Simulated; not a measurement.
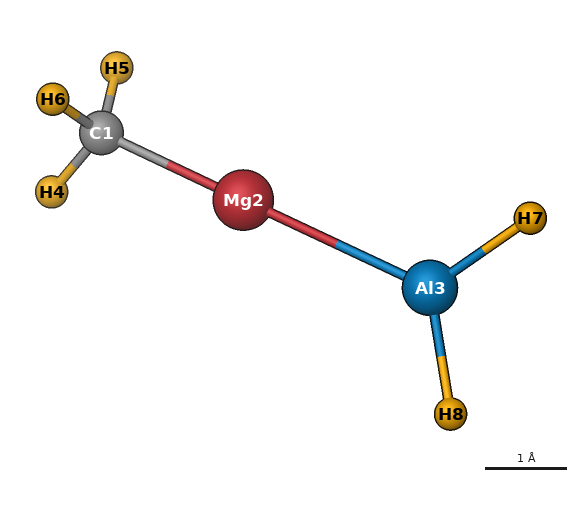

Numbered structure. Computed geometry: PBE0-D4/def2-TZVP optimisation. No frequency run is at hand to confirm it as a minimum.

Which atoms are bonded, and how long are the bonds?

```json
{"bond": "C1–Mg2", "length (Å)": "2.089"}
{"bond": "C1–H4", "length (Å)": "1.095"}
{"bond": "C1–H5", "length (Å)": "1.096"}
{"bond": "C1–H6", "length (Å)": "1.096"}
{"bond": "Mg2–Al3", "length (Å)": "2.745"}
{"bond": "Al3–H7", "length (Å)": "1.603"}
{"bond": "Al3–H8", "length (Å)": "1.603"}
```

Run time: the PBE0-D4/def2-TZVP run behind this (8 atoms in its input) took 13 s on 2 threads of Arm Neoverse V1. The host was shared, so the time is rough. The program was a development build.
